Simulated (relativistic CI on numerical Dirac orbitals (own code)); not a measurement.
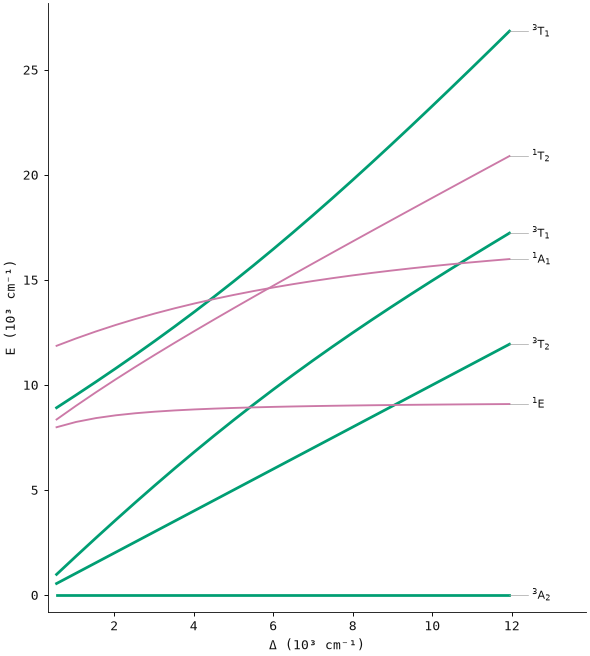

Energies of the terms of d² in a tetrahedral field as Δ is swept, with B = 550 cm⁻¹, C = 2,420 cm⁻¹. Parametric ligand-field model of a d shell (Racah B and C, crystal field, no spin-orbit coupling), computed by exact diagonalisation. Parity subscripts are left off.

Describe the ground state along the sweep.

Answer. The ground term is ³A₂ over the whole range. At Δ = 5,000 cm⁻¹ the lowest spin-allowed transitions from ³A₂ go to ³T₂ at 5,000 cm⁻¹ (2000 nm), ³T₁ at 8,320 cm⁻¹ (1200 nm) and ³T₁ at 14,900 cm⁻¹ (670 nm).
